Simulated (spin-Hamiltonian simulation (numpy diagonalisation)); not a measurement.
# A nitrogen-centred radical: resonance fields against angle

Each point is a computed resonance of a nitrogen-centred radical at 9.5 GHz for one direction of the field in the xy plane. Spin S = 1/2; g = 2.0079, 2.0052 and 2.0022 along x, y and z; A⊥(¹⁴N) = 14.1 MHz and A∥(¹⁴N) = 75.8 MHz.

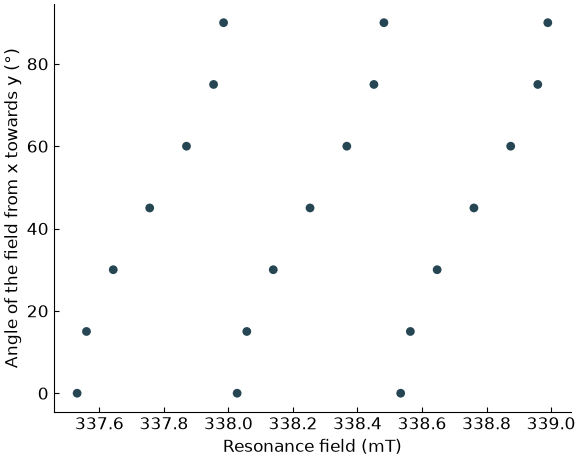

The ¹⁴N nucleus, with spin 1, splits the resonance into three. With the field along x the lines run from 337.5 to 338.5 mT, so |A| = g μ_B ΔB/h = 14.1 MHz for a mean step of 0.50 mT. With the field along y the lines run from 338.0 to 339.0 mT, so |A| = g μ_B ΔB/h = 14.1 MHz for a mean step of 0.50 mT.
